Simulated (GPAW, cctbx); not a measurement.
# Where the spherical-atom model fails for KMnF₃

KMnF₃ (space group Pm3̄m, No. 221), a = 4.243 Å. X-ray intensities were simulated from a density by PBE in GPAW (a 550 eV cutoff and 5 × 5 × 5 k-points), with known thermal motion and noise (60,000 counts for the strongest reflection, and 0.5 % on top), and then refined in cctbx with spherical atoms, as is usual. The goodness of fit tells how far the misfit exceeds the noise, for three ranges of the data; d is the spacing of the reflecting planes. On the right, in the same colours: how far the refined displacement parameters U lie from the true ones.

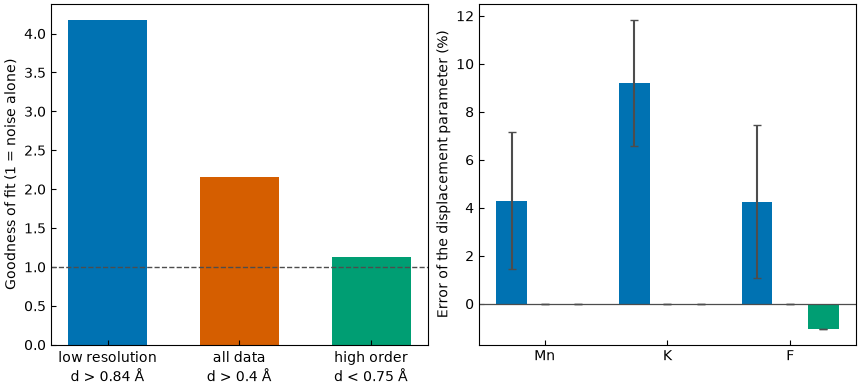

With the low-resolution data alone the goodness of fit is 4.2, with the high-order data 1.1. The shared and shifted outer electrons show at low angles; at high angles the cores do nearly all of the scattering, and they stay spherical. U of K comes out 9 % too large from the low-resolution data and right from the high-order data.

Whether KMnF₃ takes this structure at room conditions isn't tested here.

Run times and hardware (KMnF3), on shared hosts:

| program | run | level | atoms | k-mesh | cutoff | hardware | runs | wall time |
| --- | --- | --- | --- | --- | --- | --- | --- | --- |
| GPAW | SCF and density | PBE, spin-polarised | 5 | 5×5×5 | 550 eV | 4 MPI ranks of Intel Xeon Platinum 8488C (Sapphire Rapids) | 1 | 13 s |
| cctbx | simulated reflections | – | – | – | – | 1 thread of Intel Xeon Platinum 8488C (Sapphire Rapids) | 1 | 0.33 s |
| cctbx | refinement | – | – | – | – | 1 thread of Intel Xeon Platinum 8488C (Sapphire Rapids) | 3 | 0.52 to 0.57 s each |

Each time is that of one step. Some steps read the files of earlier runs, which need not all be listed here.
